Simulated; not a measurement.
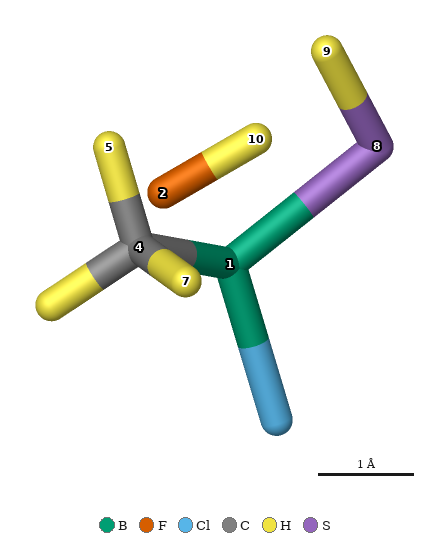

Figure 1. The input geometry (stick view, seen at a tilt; atoms are numbered from 1 in the order of the input).

Molecular dynamics, with input and output: CH$_{5}$BClFS (part 1 of 3)

- system: CH$_{5}$BClFS
- method: RKS PBE-D4/def2-SVP

It belongs to a series of runs on one base structure; here: dynamics from the highest image of the converged band. Figures and captions count atoms from 1; the log counts them from 0 in places.

Input:
```yaml
crystal:
  periodic: [false, false, false]
  atoms:
    - { symbol: B, position_ang: [0.080263, -0.341403, -0.048837] }
    - { symbol: F, position_ang: [-0.213321, 0.008681, 1.566098] }
    - { symbol: Cl, position_ang: [1.58479, 0.541473, -0.490738] }
    - { symbol: C, position_ang: [-1.248081, -0.109513, -0.861727] }
    - { symbol: H, position_ang: [-2.12167, -0.629488, -0.418164] }
    - { symbol: H, position_ang: [-1.48345, 0.973606, -0.911167] }
    - { symbol: H, position_ang: [-1.131209, -0.466542, -1.905586] }
    - { symbol: S, position_ang: [0.536318, -2.212133, 0.453806] }
    - { symbol: H, position_ang: [-0.735896, -2.702388, 0.395242] }
    - { symbol: H, position_ang: [0.118557, -1.066194, 1.644172] }
basis:
  gaussian: { orbitals: def2-SVP }
hamiltonian:
  xc: pbe
  dispersion: d4
md:
  timestep: 0.5
  n_steps: 200
  ensemble: nve
  temperature: 100.0
  initial_velocities: maxwell_boltzmann
  seed: 2493
```

Hardware: 2 threads of Arm Neoverse V1, 24 GiB of memory available, shared host.

Launch command:
```bash
dft run input.yaml --threads 2 --pin off --max-ram 3072MiB --backend cpu --events-out ev --progress --plain --runs-dir out
```

What the program printed:
```
Engine: dft, aarch64-unknown-linux-gnu
Functional definition: PBE
  parameter kappa = 0.804
  parameter beta = 0.06672455060314922
  exchange = pbe_x(kappa = kappa, mu = beta*pi^2/3)
  correlation = pbe_c(beta = beta)
1150 factors; their error is unknown
mean field evaluation 1: about -27838.8056 eV, gradient 5.5e1 eV
mean field evaluation 2: about -27828.1881 eV, gradient 8.1e1 eV
mean field evaluation 4: about -27845.8496 eV, gradient 7.5e0 eV
mean field evaluation 8: about -27845.9738 eV, gradient 1.3e-1 eV
mean field evaluation 16: about -27845.9169 eV, gradient 1.9e-4 eV
mean field -27845.91685975 eV, -1023.3185699554 hartree, gradient 7.0e-5 eV, S^2 0.000000; 0 other end points of the search recorded, 0 dependent functions left out
the calculation of the forces begins
reference -27845.91688961 eV, -1023.3185710529 hartree; 29, 29 occupied and 74, 74 virtual orbitals, 1150 factors
md step     0: t =     0.00 fs  T =   100.0 K  F+E_penalty+E_count = -27846.16041755 eV  E_kin = 0.103408 eV  conserved = -27846.05700955 eV  (28 SCF iters)
these checks for a lower state are left out or cut short: starts, cluster_reference, orbital_swaps, neighbouring_geometries, increment
1150 factors; their error is unknown
mean field -27845.91442099 eV, -1023.3184803328 hartree, gradient 1.5e-5 eV, S^2 0.000000; 0 other end points of the search recorded, 0 dependent functions left out
the calculation of the forces begins
reference -27845.91445083 eV, -1023.3184814293 hartree; 29, 29 occupied and 74, 74 virtual orbitals, 1150 factors
md step     1: t =     0.50 fs  T =    97.7 K  F+E_penalty+E_count = -27846.15798643 eV  E_kin = 0.101002 eV  conserved = -27846.05698488 eV  (31 SCF iters)
[... from here on the SCF iterations and repeated set-up lines of each step are left out, up to the last step ...]
md step     2: t =     1.00 fs  T =    91.0 K  F+E_penalty+E_count = -27846.15095607 eV  E_kin = 0.094073 eV  conserved = -27846.05688266 eV  (31 SCF iters)
md step     3: t =     1.50 fs  T =    81.5 K  F+E_penalty+E_count = -27846.14097430 eV  E_kin = 0.084243 eV  conserved = -27846.05673083 eV  (31 SCF iters)
md step     4: t =     2.00 fs  T =    71.4 K  F+E_penalty+E_count = -27846.13043419 eV  E_kin = 0.073852 eV  conserved = -27846.05658249 eV  (31 SCF iters)
md step     5: t =     2.50 fs  T =    63.0 K  F+E_penalty+E_count = -27846.12165111 eV  E_kin = 0.065157 eV  conserved = -27846.05649438 eV  (31 SCF iters)
md step     6: t =     3.00 fs  T =    57.5 K  F+E_penalty+E_count = -27846.11600251 eV  E_kin = 0.059506 eV  conserved = -27846.05649678 eV  (31 SCF iters)
md step     7: t =     3.50 fs  T =    55.0 K  F+E_penalty+E_count = -27846.11346714 eV  E_kin = 0.056890 eV  conserved = -27846.05657741 eV  (31 SCF iters)
md step     8: t =     4.00 fs  T =    54.3 K  F+E_penalty+E_count = -27846.11280595 eV  E_kin = 0.056116 eV  conserved = -27846.05669015 eV  (31 SCF iters)
md step     9: t =     4.50 fs  T =    53.6 K  F+E_penalty+E_count = -27846.11225924 eV  E_kin = 0.055478 eV  conserved = -27846.05678121 eV  (31 SCF iters)
md step    10: t =     5.00 fs  T =    51.8 K  F+E_penalty+E_count = -27846.11036711 eV  E_kin = 0.053552 eV  conserved = -27846.05681557 eV  (31 SCF iters)
md step    11: t =     5.50 fs  T =    48.1 K  F+E_penalty+E_count = -27846.10652437 eV  E_kin = 0.049737 eV  conserved = -27846.05678723 eV  (31 SCF iters)
md step    12: t =     6.00 fs  T =    42.9 K  F+E_penalty+E_count = -27846.10110287 eV  E_kin = 0.044390 eV  conserved = -27846.05671289 eV  (31 SCF iters)
md step    13: t =     6.50 fs  T =    37.3 K  F+E_penalty+E_count = -27846.09521133 eV  E_kin = 0.038591 eV  conserved = -27846.05662013 eV  (30 SCF iters)
md step    14: t =     7.00 fs  T =    32.6 K  F+E_penalty+E_count = -27846.09027220 eV  E_kin = 0.033736 eV  conserved = -27846.05653657 eV  (24 SCF iters)
md step    15: t =     7.50 fs  T =    30.1 K  F+E_penalty+E_count = -27846.08758744 eV  E_kin = 0.031105 eV  conserved = -27846.05648289 eV  (24 SCF iters)
md step    16: t =     8.00 fs  T =    30.5 K  F+E_penalty+E_count = -27846.08800079 eV  E_kin = 0.031530 eV  conserved = -27846.05647121 eV  (24 SCF iters)
md step    17: t =     8.50 fs  T =    34.0 K  F+E_penalty+E_count = -27846.09169591 eV  E_kin = 0.035191 eV  conserved = -27846.05650495 eV  (31 SCF iters)
md step    18: t =     9.00 fs  T =    40.2 K  F+E_penalty+E_count = -27846.09813617 eV  E_kin = 0.041557 eV  conserved = -27846.05657948 eV  (30 SCF iters)
md step    19: t =     9.50 fs  T =    47.8 K  F+E_penalty+E_count = -27846.10614021 eV  E_kin = 0.049458 eV  conserved = -27846.05668220 eV  (31 SCF iters)
md step    20: t =    10.00 fs  T =    55.4 K  F+E_penalty+E_count = -27846.11408967 eV  E_kin = 0.057297 eV  conserved = -27846.05679271 eV  (31 SCF iters)
md step    21: t =    10.50 fs  T =    61.3 K  F+E_penalty+E_count = -27846.12026151 eV  E_kin = 0.063377 eV  conserved = -27846.05688439 eV  (31 SCF iters)
md step    22: t =    11.00 fs  T =    64.1 K  F+E_penalty+E_count = -27846.12325244 eV  E_kin = 0.066323 eV  conserved = -27846.05692930 eV  (31 SCF iters)
md step    23: t =    11.50 fs  T =    63.3 K  F+E_penalty+E_count = -27846.12241244 eV  E_kin = 0.065505 eV  conserved = -27846.05690721 eV  (31 SCF iters)
md step    24: t =    12.00 fs  T =    59.3 K  F+E_penalty+E_count = -27846.11814323 eV  E_kin = 0.061326 eV  conserved = -27846.05681739 eV  (31 SCF iters)
md step    25: t =    12.50 fs  T =    53.4 K  F+E_penalty+E_count = -27846.11188948 eV  E_kin = 0.055204 eV  conserved = -27846.05668586 eV  (31 SCF iters)
md step    26: t =    13.00 fs  T =    47.5 K  F+E_penalty+E_count = -27846.10572174 eV  E_kin = 0.049162 eV  conserved = -27846.05656017 eV  (31 SCF iters)
md step    27: t =    13.50 fs  T =    43.6 K  F+E_penalty+E_count = -27846.10159747 eV  E_kin = 0.045107 eV  conserved = -27846.05649059 eV  (31 SCF iters)
md step    28: t =    14.00 fs  T =    42.6 K  F+E_penalty+E_count = -27846.10059959 eV  E_kin = 0.044096 eV  conserved = -27846.05650347 eV  (24 SCF iters)
md step    29: t =    14.50 fs  T =    44.4 K  F+E_penalty+E_count = -27846.10253676 eV  E_kin = 0.045949 eV  conserved = -27846.05658728 eV  (31 SCF iters)
md step    30: t =    15.00 fs  T =    47.8 K  F+E_penalty+E_count = -27846.10611523 eV  E_kin = 0.049415 eV  conserved = -27846.05670003 eV  (31 SCF iters)
md step    31: t =    15.50 fs  T =    51.0 K  F+E_penalty+E_count = -27846.10957298 eV  E_kin = 0.052780 eV  conserved = -27846.05679296 eV  (31 SCF iters)
md step    32: t =    16.00 fs  T =    52.8 K  F+E_penalty+E_count = -27846.11142748 eV  E_kin = 0.054594 eV  conserved = -27846.05683336 eV  (31 SCF iters)
md step    33: t =    16.50 fs  T =    52.4 K  F+E_penalty+E_count = -27846.11099241 eV  E_kin = 0.054178 eV  conserved = -27846.05681434 eV  (31 SCF iters)
md step    34: t =    17.00 fs  T =    50.1 K  F+E_penalty+E_count = -27846.10850745 eV  E_kin = 0.051757 eV  conserved = -27846.05675017 eV  (31 SCF iters)
md step    35: t =    17.50 fs  T =    46.7 K  F+E_penalty+E_count = -27846.10493511 eV  E_kin = 0.048269 eV  conserved = -27846.05666563 eV  (31 SCF iters)
md step    36: t =    18.00 fs  T =    43.5 K  F+E_penalty+E_count = -27846.10158214 eV  E_kin = 0.044996 eV  conserved = -27846.05658596 eV  (31 SCF iters)
md step    37: t =    18.50 fs  T =    41.7 K  F+E_penalty+E_count = -27846.09970108 eV  E_kin = 0.043170 eV  conserved = -27846.05653087 eV  (31 SCF iters)
md step    38: t =    19.00 fs  T =    42.2 K  F+E_penalty+E_count = -27846.10017016 eV  E_kin = 0.043658 eV  conserved = -27846.05651247 eV  (29 SCF iters)
md step    39: t =    19.50 fs  T =    45.2 K  F+E_penalty+E_count = -27846.10329255 eV  E_kin = 0.046757 eV  conserved = -27846.05653509 eV  (31 SCF iters)
md step    40: t =    20.00 fs  T =    50.4 K  F+E_penalty+E_count = -27846.10872305 eV  E_kin = 0.052128 eV  conserved = -27846.05659548 eV  (31 SCF iters)
md step    41: t =    20.50 fs  T =    56.9 K  F+E_penalty+E_count = -27846.11552148 eV  E_kin = 0.058839 eV  conserved = -27846.05668278 eV  (31 SCF iters)
md step    42: t =    21.00 fs  T =    63.4 K  F+E_penalty+E_count = -27846.12233264 eV  E_kin = 0.065554 eV  conserved = -27846.05677839 eV  (31 SCF iters)
md step    43: t =    21.50 fs  T =    68.5 K  F+E_penalty+E_count = -27846.12768939 eV  E_kin = 0.070832 eV  conserved = -27846.05685728 eV  (31 SCF iters)
md step    44: t =    22.00 fs  T =    71.1 K  F+E_penalty+E_count = -27846.13040997 eV  E_kin = 0.073517 eV  conserved = -27846.05689308 eV  (31 SCF iters)
md step    45: t =    22.50 fs  T =    70.7 K  F+E_penalty+E_count = -27846.13000692 eV  E_kin = 0.073140 eV  conserved = -27846.05686688 eV  (31 SCF iters)
md step    46: t =    23.00 fs  T =    67.9 K  F+E_penalty+E_count = -27846.12696292 eV  E_kin = 0.070184 eV  conserved = -27846.05677924 eV  (31 SCF iters)
md step    47: t =    23.50 fs  T =    63.9 K  F+E_penalty+E_count = -27846.12269848 eV  E_kin = 0.066041 eV  conserved = -27846.05665759 eV  (31 SCF iters)
md step    48: t =    24.00 fs  T =    60.5 K  F+E_penalty+E_count = -27846.11913077 eV  E_kin = 0.062580 eV  conserved = -27846.05655078 eV  (31 SCF iters)
md step    49: t =    24.50 fs  T =    59.4 K  F+E_penalty+E_count = -27846.11791943 eV  E_kin = 0.061412 eV  conserved = -27846.05650788 eV  (31 SCF iters)
md step    50: t =    25.00 fs  T =    61.1 K  F+E_penalty+E_count = -27846.11972271 eV  E_kin = 0.063171 eV  conserved = -27846.05655131 eV  (31 SCF iters)
md step    51: t =    25.50 fs  T =    65.0 K  F+E_penalty+E_count = -27846.12386102 eV  E_kin = 0.067198 eV  conserved = -27846.05666296 eV  (31 SCF iters)
md step    52: t =    26.00 fs  T =    69.4 K  F+E_penalty+E_count = -27846.12859243 eV  E_kin = 0.071799 eV  conserved = -27846.05679389 eV  (30 SCF iters)
md step    53: t =    26.50 fs  T =    72.5 K  F+E_penalty+E_count = -27846.13185441 eV  E_kin = 0.074964 eV  conserved = -27846.05689089 eV  (30 SCF iters)
md step    54: t =    27.00 fs  T =    72.7 K  F+E_penalty+E_count = -27846.13208100 eV  E_kin = 0.075160 eV  conserved = -27846.05692097 eV  (31 SCF iters)
md step    55: t =    27.50 fs  T =    69.5 K  F+E_penalty+E_count = -27846.12872730 eV  E_kin = 0.071847 eV  conserved = -27846.05688058 eV  (31 SCF iters)
md step    56: t =    28.00 fs  T =    63.4 K  F+E_penalty+E_count = -27846.12235196 eV  E_kin = 0.065563 eV  conserved = -27846.05678874 eV  (31 SCF iters)
md step    57: t =    28.50 fs  T =    55.8 K  F+E_penalty+E_count = -27846.11433899 eV  E_kin = 0.057664 eV  conserved = -27846.05667515 eV  (29 SCF iters)
md step    58: t =    29.00 fs  T =    48.2 K  F+E_penalty+E_count = -27846.10644225 eV  E_kin = 0.049874 eV  conserved = -27846.05656870 eV  (31 SCF iters)
md step    59: t =    29.50 fs  T =    42.4 K  F+E_penalty+E_count = -27846.10032752 eV  E_kin = 0.043836 eV  conserved = -27846.05649134 eV  (31 SCF iters)
md step    60: t =    30.00 fs  T =    39.4 K  F+E_penalty+E_count = -27846.09721567 eV  E_kin = 0.040760 eV  conserved = -27846.05645605 eV  (25 SCF iters)
md step    61: t =    30.50 fs  T =    39.8 K  F+E_penalty+E_count = -27846.09766695 eV  E_kin = 0.041200 eV  conserved = -27846.05646712 eV  (25 SCF iters)
md step    62: t =    31.00 fs  T =    43.5 K  F+E_penalty+E_count = -27846.10150843 eV  E_kin = 0.044988 eV  conserved = -27846.05652039 eV  (25 SCF iters)
md step    63: t =    31.50 fs  T =    49.6 K  F+E_penalty+E_count = -27846.10789964 eV  E_kin = 0.051295 eV  conserved = -27846.05660423 eV  (31 SCF iters)
md step    64: t =    32.00 fs  T =    56.9 K  F+E_penalty+E_count = -27846.11552790 eV  E_kin = 0.058829 eV  conserved = -27846.05669904 eV  (31 SCF iters)
md step    65: t =    32.50 fs  T =    64.0 K  F+E_penalty+E_count = -27846.12292495 eV  E_kin = 0.066145 eV  conserved = -27846.05678002 eV  (30 SCF iters)
md step    66: t =    33.00 fs  T =    69.7 K  F+E_penalty+E_count = -27846.12886242 eV  E_kin = 0.072040 eV  conserved = -27846.05682213 eV  (31 SCF iters)
md step    67: t =    33.50 fs  T =    73.4 K  F+E_penalty+E_count = -27846.13273605 eV  E_kin = 0.075926 eV  conserved = -27846.05681006 eV  (31 SCF iters)
md step    68: t =    34.00 fs  T =    75.5 K  F+E_penalty+E_count = -27846.13478976 eV  E_kin = 0.078041 eV  conserved = -27846.05674832 eV  (31 SCF iters)
md step    69: t =    34.50 fs  T =    76.7 K  F+E_penalty+E_count = -27846.13602854 eV  E_kin = 0.079363 eV  conserved = -27846.05666578 eV  (30 SCF iters)
md step    70: t =    35.00 fs  T =    78.5 K  F+E_penalty+E_count = -27846.13776584 eV  E_kin = 0.081159 eV  conserved = -27846.05660657 eV  (31 SCF iters)
md step    71: t =    35.50 fs  T =    81.6 K  F+E_penalty+E_count = -27846.14095077 eV  E_kin = 0.084343 eV  conserved = -27846.05660817 eV  (31 SCF iters)
md step    72: t =    36.00 fs  T =    86.0 K  F+E_penalty+E_count = -27846.14560552 eV  E_kin = 0.088927 eV  conserved = -27846.05667839 eV  (31 SCF iters)
md step    73: t =    36.50 fs  T =    90.8 K  F+E_penalty+E_count = -27846.15071159 eV  E_kin = 0.093924 eV  conserved = -27846.05678781 eV  (31 SCF iters)
md step    74: t =    37.00 fs  T =    94.5 K  F+E_penalty+E_count = -27846.15465144 eV  E_kin = 0.097767 eV  conserved = -27846.05688477 eV  (31 SCF iters)
md step    75: t =    37.50 fs  T =    95.8 K  F+E_penalty+E_count = -27846.15598493 eV  E_kin = 0.099062 eV  conserved = -27846.05692284 eV  (31 SCF iters)
md step    76: t =    38.00 fs  T =    94.1 K  F+E_penalty+E_count = -27846.15415209 eV  E_kin = 0.097269 eV  conserved = -27846.05688338 eV  (31 SCF iters)
md step    77: t =    38.50 fs  T =    89.9 K  F+E_penalty+E_count = -27846.14976248 eV  E_kin = 0.092981 eV  conserved = -27846.05678193 eV  (29 SCF iters)
md step    78: t =    39.00 fs  T =    84.8 K  F+E_penalty+E_count = -27846.14437080 eV  E_kin = 0.087713 eV  conserved = -27846.05665732 eV  (31 SCF iters)
md step    79: t =    39.50 fs  T =    80.6 K  F+E_penalty+E_count = -27846.13989053 eV  E_kin = 0.083337 eV  conserved = -27846.05655342 eV  (31 SCF iters)
md step    80: t =    40.00 fs  T =    78.7 K  F+E_penalty+E_count = -27846.13792894 eV  E_kin = 0.081429 eV  conserved = -27846.05650031 eV  (30 SCF iters)
md step    81: t =    40.50 fs  T =    80.1 K  F+E_penalty+E_count = -27846.13931838 eV  E_kin = 0.082812 eV  conserved = -27846.05650599 eV  (31 SCF iters)
md step    82: t =    41.00 fs  T =    84.5 K  F+E_penalty+E_count = -27846.14397952 eV  E_kin = 0.087421 eV  conserved = -27846.05655897 eV  (30 SCF iters)
md step    83: t =    41.50 fs  T =    91.3 K  F+E_penalty+E_count = -27846.15108426 eV  E_kin = 0.094446 eV  conserved = -27846.05663843 eV  (30 SCF iters)
md step    84: t =    42.00 fs  T =    99.3 K  F+E_penalty+E_count = -27846.15937402 eV  E_kin = 0.102650 eV  conserved = -27846.05672366 eV  (31 SCF iters)
md step    85: t =    42.50 fs  T =   107.0 K  F+E_penalty+E_count = -27846.16748936 eV  E_kin = 0.110691 eV  conserved = -27846.05679859 eV  (30 SCF iters)
md step    86: t =    43.00 fs  T =   113.5 K  F+E_penalty+E_count = -27846.17423884 eV  E_kin = 0.117388 eV  conserved = -27846.05685060 eV  (31 SCF iters)
md step    87: t =    43.50 fs  T =   117.9 K  F+E_penalty+E_count = -27846.17881362 eV  E_kin = 0.121945 eV  conserved = -27846.05686834 eV  (30 SCF iters)
md step    88: t =    44.00 fs  T =   120.0 K  F+E_penalty+E_count = -27846.18097319 eV  E_kin = 0.124131 eV  conserved = -27846.05684221 eV  (31 SCF iters)
md step    89: t =    44.50 fs  T =   120.3 K  F+E_penalty+E_count = -27846.18118615 eV  E_kin = 0.124416 eV  conserved = -27846.05677036 eV  (30 SCF iters)
md step    90: t =    45.00 fs  T =   119.9 K  F+E_penalty+E_count = -27846.18063876 eV  E_kin = 0.123973 eV  conserved = -27846.05666622 eV  (31 SCF iters)
md step    91: t =    45.50 fs  T =   120.3 K  F+E_penalty+E_count = -27846.18099795 eV  E_kin = 0.124435 eV  conserved = -27846.05656317 eV  (30 SCF iters)
md step    92: t =    46.00 fs  T =   123.2 K  F+E_penalty+E_count = -27846.18388047 eV  E_kin = 0.127374 eV  conserved = -27846.05650694 eV  (31 SCF iters)
md step    93: t =    46.50 fs  T =   129.2 K  F+E_penalty+E_count = -27846.19015329 eV  E_kin = 0.133618 eV  conserved = -27846.05653544 eV  (30 SCF iters)
md step    94: t =    47.00 fs  T =   138.0 K  F+E_penalty+E_count = -27846.19936670 eV  E_kin = 0.142710 eV  conserved = -27846.05665693 eV  (31 SCF iters)
md step    95: t =    47.50 fs  T =   147.8 K  F+E_penalty+E_count = -27846.20965056 eV  E_kin = 0.152812 eV  conserved = -27846.05683897 eV  (30 SCF iters)
md step    96: t =    48.00 fs  T =   155.9 K  F+E_penalty+E_count = -27846.21822883 eV  E_kin = 0.161211 eV  conserved = -27846.05701762 eV  (30 SCF iters)
md step    97: t =    48.50 fs  T =   159.8 K  F+E_penalty+E_count = -27846.22240811 eV  E_kin = 0.165286 eV  conserved = -27846.05712214 eV  (30 SCF iters, 3 dispersion substeps)
md step    98: t =    49.00 fs  T =   158.2 K  F+E_penalty+E_count = -27846.22066179 eV  E_kin = 0.163558 eV  conserved = -27846.05710407 eV  (29 SCF iters, 3 dispersion substeps)
md step    99: t =    49.50 fs  T =   151.2 K  F+E_penalty+E_count = -27846.21336053 eV  E_kin = 0.156400 eV  conserved = -27846.05696066 eV  (31 SCF iters, 3 dispersion substeps)
md step   100: t =    50.00 fs  T =   141.2 K  F+E_penalty+E_count = -27846.20279004 eV  E_kin = 0.146047 eV  conserved = -27846.05674331 eV  (30 SCF iters, 3 dispersion substeps)
md step   101: t =    50.50 fs  T =   131.3 K  F+E_penalty+E_count = -27846.19234158 eV  E_kin = 0.135800 eV  conserved = -27846.05654108 eV  (30 SCF iters, 3 dispersion substeps)
md step   102: t =    51.00 fs  T =   124.5 K  F+E_penalty+E_count = -27846.18515053 eV  E_kin = 0.128714 eV  conserved = -27846.05643691 eV  (29 SCF iters, 3 dispersion substeps)
md step   103: t =    51.50 fs  T =   122.2 K  F+E_penalty+E_count = -27846.18284130 eV  E_kin = 0.126380 eV  conserved = -27846.05646146 eV  (30 SCF iters, 3 dispersion substeps)
md step   104: t =    52.00 fs  T =   124.2 K  F+E_penalty+E_count = -27846.18505598 eV  E_kin = 0.128476 eV  conserved = -27846.05658006 eV  (29 SCF iters, 3 dispersion substeps)
md step   105: t =    52.50 fs  T =   128.8 K  F+E_penalty+E_count = -27846.18996047 eV  E_kin = 0.133238 eV  conserved = -27846.05672287 eV  (30 SCF iters, 3 dispersion substeps)
md step   106: t =    53.00 fs  T =   133.9 K  F+E_penalty+E_count = -27846.19529600 eV  E_kin = 0.138466 eV  conserved = -27846.05682987 eV  (30 SCF iters, 3 dispersion substeps)
md step   107: t =    53.50 fs  T =   137.7 K  F+E_penalty+E_count = -27846.19931695 eV  E_kin = 0.142442 eV  conserved = -27846.05687507 eV  (31 SCF iters, 3 dispersion substeps)
md step   108: t =    54.00 fs  T =   139.6 K  F+E_penalty+E_count = -27846.20123450 eV  E_kin = 0.144372 eV  conserved = -27846.05686225 eV  (31 SCF iters, 3 dispersion substeps)
```

Timing: the PBE-D4/def2-SVP dynamics run behind this (10 atoms in its input) took 7.3 min of wall time on 2 threads of Arm Neoverse V1. The machine was shared with other jobs. The program was a development build.
